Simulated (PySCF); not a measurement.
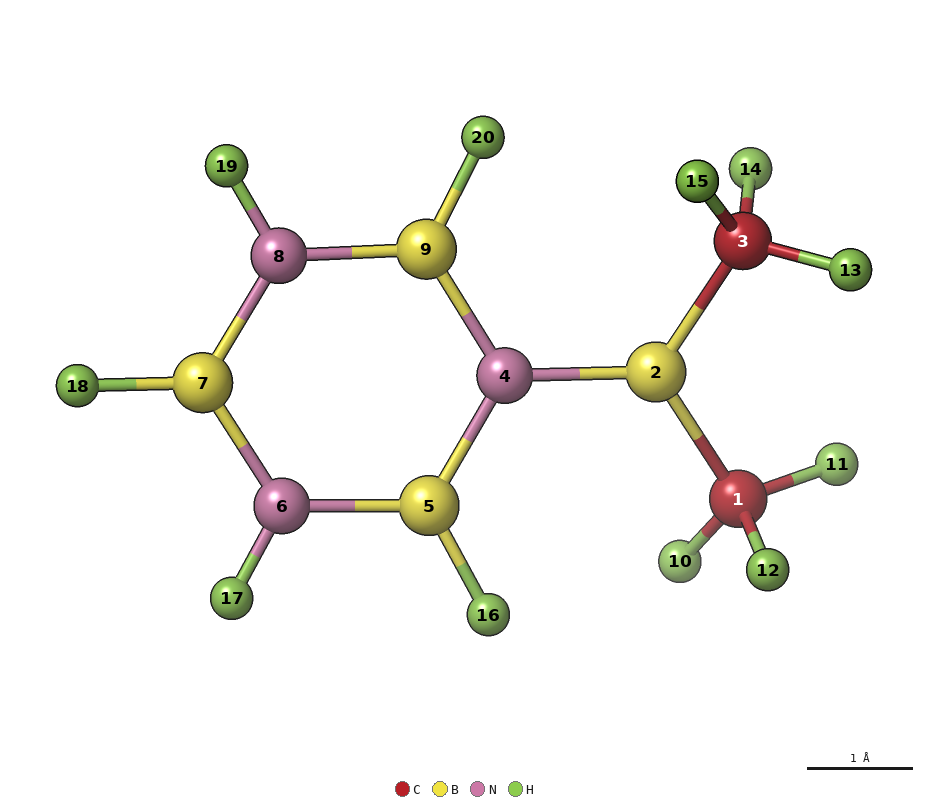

Orthographic view. Distant atoms are faded towards the background colour. The geometry was computed by an optimisation with PBE0-D3(BJ)/def2-SVP. No frequency run is at hand to confirm it as a minimum.

Write a MOL file (V2000) with the atoms in numerical order, bonds sorted by atom number with the orders drawn, and coordinates in the frame of the picture: x right, y up, z towards the viewer, origin at the mean position.

```
C2H11B4N3
                    3D

 20 20  0  0  0  0  0  0  0  0999 V2000
    2.1200   -1.1900   -0.7500 C   0  0  0  0  0  0  0  0  0  0  0  0
    1.3300    0.0300   -0.1300 B   0  0  0  0  0  0  0  0  0  0  0  0
    2.1700    1.2900    0.3300 C   0  0  0  0  0  0  0  0  0  0  0  0
   -0.1200   -0.0000    0.0100 N   0  0  0  0  0  0  0  0  0  0  0  0
   -0.8500   -1.2500   -0.0800 B   0  0  0  0  0  0  0  0  0  0  0  0
   -2.2600   -1.2600    0.0700 N   0  0  0  0  0  0  0  0  0  0  0  0
   -3.0300   -0.0700    0.3000 B   0  0  0  0  0  0  0  0  0  0  0  0
   -2.2900    1.1500    0.3700 N   0  0  0  0  0  0  0  0  0  0  0  0
   -0.8800    1.2100    0.2500 B   0  0  0  0  0  0  0  0  0  0  0  0
    1.5600   -1.7900   -1.4700 H   0  0  0  0  0  0  0  0  0  0  0  0
    3.0700   -0.8600   -1.2000 H   0  0  0  0  0  0  0  0  0  0  0  0
    2.4000   -1.8700    0.0800 H   0  0  0  0  0  0  0  0  0  0  0  0
    3.2000    1.0100    0.5800 H   0  0  0  0  0  0  0  0  0  0  0  0
    2.2400    1.9800   -0.5300 H   0  0  0  0  0  0  0  0  0  0  0  0
    1.7300    1.8600    1.1600 H   0  0  0  0  0  0  0  0  0  0  0  0
   -0.2800   -2.3000   -0.2600 H   0  0  0  0  0  0  0  0  0  0  0  0
   -2.7500   -2.1400    0.0200 H   0  0  0  0  0  0  0  0  0  0  0  0
   -4.2300   -0.1000    0.4200 H   0  0  0  0  0  0  0  0  0  0  0  0
   -2.8000    2.0100    0.5200 H   0  0  0  0  0  0  0  0  0  0  0  0
   -0.3300    2.2800    0.3200 H   0  0  0  0  0  0  0  0  0  0  0  0
  1  2  1  0
  1 10  1  0
  1 11  1  0
  1 12  1  0
  2  3  1  0
  2  4  1  0
  3 13  1  0
  3 14  1  0
  3 15  1  0
  4  5  1  0
  4  9  1  0
  5  6  1  0
  5 16  1  0
  6  7  1  0
  6 17  1  0
  7  8  1  0
  7 18  1  0
  8  9  1  0
  8 19  1  0
  9 20  1  0
M  END
```

Run time: the PBE0-D3(BJ)/def2-SVP geometry optimisation behind this (20 atoms in its input) took 12 min on one thread of Intel Xeon at 2.5 GHz, with a peak memory of 0.84 GiB. The host was shared with other jobs.
